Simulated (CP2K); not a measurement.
# GFN2-xTB run of GeH3 (SMILES [GeH3])

Aim: the energy change on altering one bond length of GeH3 at GFN2-xTB, from 2 runs. 

The results are computed with CP2K 2026.2.

5 further runs of the same task are left out: 5 set aside as unsound or not needed.

**1. The structure to begin with**

The species is GeH3 (4 atoms), meant as a doublet with charge 0. SMILES: `[GeH3]`. The coordinates come from a PBE0-D4/def2-TZVP relaxation.

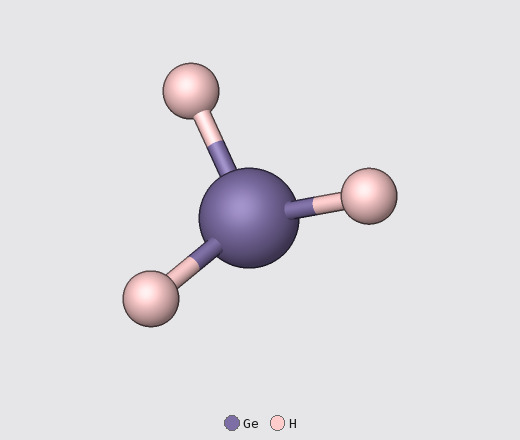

Viewed from a chosen angle; germanium purple, hydrogen pink.

**2. The energy at GFN2-xTB**

mol.inp reads:

```
&GLOBAL
  PROJECT_NAME mol
  RUN_TYPE ENERGY
  PRINT_LEVEL MEDIUM
&END
&FORCE_EVAL
  METHOD QS
  &DFT
    MULTIPLICITY 2
    UKS T
    &QS
      METHOD XTB
      EPS_DEFAULT 1.0E-10
      &XTB
        GFN_TYPE TBLITE
        &TBLITE
          METHOD GFN2
        &END
        CHECK_ATOMIC_CHARGES F
      &END
    &END
    &POISSON
      PERIODIC NONE
      POISSON_SOLVER ANALYTIC
    &END
    &SCF
      SCF_GUESS ATOMIC
      EPS_SCF 1.0E-07
      MAX_SCF 150
      ADDED_MOS 4
      &DIAGONALIZATION
        ALGORITHM STANDARD
      &END
      &MIXING
        METHOD DIRECT_P_MIXING
        ALPHA 0.4
      &END
      &SMEAR ON
        METHOD FERMI_DIRAC
        ELECTRONIC_TEMPERATURE [K] 300
        FIXED_MAGNETIC_MOMENT 1.0
      &END
    &END
    &PRINT
      &MOMENTS
        PERIODIC F
        REFERENCE COM
        MAX_MOMENT 1
      &END
      &MO ON
        ENERGIES T
        OCCUPATION_NUMBERS T
        NDIGITS 6
        &EACH
          QS_SCF 0
        &END
        ADD_LAST NUMERIC
      &END
      &HIRSHFELD OFF
      &END
    &END
  &END
  &SUBSYS
    &CELL
      ABC 13.9 14.4 13.8
      PERIODIC NONE
    &END
    &COORD
      Ge     0.214600    -0.125900    -0.249400
      H      1.055000     0.109600     1.018300
      H     -0.882800    -1.175900    -0.000100
      H     -0.386800     1.192200    -0.768800
    &END
    &TOPOLOGY
      &CENTER_COORDINATES
      &END
    &END
  &END
&END
```

Command:

```sh
$ OMP_NUM_THREADS=1 cp2k.psmp mol.inp > mol.out
```

The program printed:

```text
CP2K| version string:                                       CP2K version 2026.2
[...]
 GLOBAL| Method name                                                        CP2K
[...]
 GLOBAL| Run type                                                         ENERGY
[...]
                             - Atoms:                                          4
[...]
                             - Spherical basis functions:                     12
[...]
 Number of electrons:                                                          4
[...]
  *** SCF run converged in    10 steps ***
[...]
  Fermi energy:                                                -0.25826864845914
[...]
 TB_DIPOLE| Moment [Debye]          0.10538700      -0.06176636      -0.12240996
 TB_DIPOLE| Derivative [a.u.]       0.00000000       0.00000000       0.00000000
[...]
 ENERGY| Total FORCE_EVAL ( QS ) energy [hartree]             -3.389042588636928
[...]
```

It took 0.22 s on 1 thread of Arm Neoverse V2, shared host.

**3. The distorted shape, same level**

gas.inp reads:

```
&FORCE_EVAL
    METHOD Quickstep
    &DFT
        CHARGE 0
        MULTIPLICITY 2
        UKS T
        &QS
            METHOD XTB
            EPS_DEFAULT 1.0E-10
            &XTB
                GFN_TYPE TBLITE
                &TBLITE
                    METHOD GFN2
                &END TBLITE
                CHECK_ATOMIC_CHARGES F
            &END XTB
        &END QS
        &POISSON
            PERIODIC NONE
            POISSON_SOLVER ANALYTIC
        &END POISSON
        ! SCF settings
        &SCF
            SCF_GUESS ATOMIC
            EPS_SCF 1.0E-07
            MAX_SCF 150
            ADDED_MOS 4
            &DIAGONALIZATION
                ALGORITHM STANDARD
            &END DIAGONALIZATION
            &MIXING
                METHOD DIRECT_P_MIXING
                ALPHA 0.4
            &END MIXING
            &SMEAR ON
                METHOD FERMI_DIRAC
                ELECTRONIC_TEMPERATURE [K] 300
                FIXED_MAGNETIC_MOMENT 1.0
            &END SMEAR
        &END SCF
        ! extra output
        &PRINT
            &MOMENTS
                PERIODIC F
                REFERENCE COM
                MAX_MOMENT 1
            &END MOMENTS
            &MO ON
                ENERGIES T
                OCCUPATION_NUMBERS T
                NDIGITS 6
                &EACH
                    QS_SCF 0
                &END EACH
                ADD_LAST NUMERIC
            &END MO
            &HIRSHFELD OFF
            &END HIRSHFELD
        &END PRINT
    &END DFT
    &SUBSYS
        &CELL
            ABC [angstrom] 13.9 14.6 13.9
            PERIODIC NONE
        &END CELL
        &COORD
            Ge     0.304821    -0.323639    -0.171480
            H      1.145221    -0.088139     1.096220
            H     -0.792579    -1.373639     0.077820
            H     -0.386800     1.192200    -0.768800
        &END COORD
        &TOPOLOGY
            &CENTER_COORDINATES
            &END CENTER_COORDINATES
        &END TOPOLOGY
    &END SUBSYS
&END FORCE_EVAL

&GLOBAL
    PROJECT_NAME gas
    RUN_TYPE ENERGY
    PRINT_LEVEL MEDIUM
&END GLOBAL
```

Command:

```sh
$ OMP_NUM_THREADS=1 cp2k.psmp -i gas.inp > gas.out 2>&1
```

The program printed:

```text
CP2K| version string:                                       CP2K version 2026.2
[...]
 GLOBAL| Method name                                                        CP2K
[...]
 GLOBAL| Run type                                                         ENERGY
[...]
                             - Atoms:                                          4
[...]
                             - Spherical basis functions:                     12
[...]
 Number of electrons:                                                          4
[...]
  *** SCF run converged in    12 steps ***
[...]
  Fermi energy:                                                -0.28490477346261
[...]
 TB_DIPOLE| Moment [Debye]          0.28435324      -0.46061366       0.04050585
 TB_DIPOLE| Derivative [a.u.]       0.00000000       0.00000000       0.00000000
[...]
 ENERGY| Total FORCE_EVAL ( QS ) energy [hartree]             -3.381420196618220
[...]
```

It took 0.22 s on 1 thread of Arm Neoverse V2, shared host.

**4. Outcome**

Level: GFN2-xTB.

| quantity | value |
| --- | --- |
| first shape: total energy | -3.38904 Eh |
| first shape: dipole moment (from atomic charges alone) | 0.17 D |
| first shape: HOMO energy (highest over α and β) | -9.01 eV |
| first shape: LUMO energy (lowest over α and β) | -8.48 eV |
| first shape: dispersion energy | -2.41 kJ/mol |
| distorted shape: total energy | -3.38142 Eh |
| distorted shape: dipole moment (from atomic charges alone) | 0.54 D |
| distorted shape: HOMO energy (highest over α and β) | -9.13 eV |
| distorted shape: LUMO energy (lowest over α and β) | -8.64 eV |
| distorted shape: dispersion energy | -2.58 kJ/mol |
| energy change with the Ge1–H4 bond stretched from 1.539 to 1.770 Å | 0.207 eV |

With the Ge1–H4 bond stretched from 1.539 to 1.770 Å the energy rises by 0.21 eV (20.0 kJ/mol). The first shape isn't relaxed at this level, so the change isn't measured from a minimum. The dipole (first shape) comes from point charges on the atoms alone, without atomic dipoles, so it is partial. The dipole (distorted shape) comes from point charges on the atoms alone, without atomic dipoles, so it is partial.
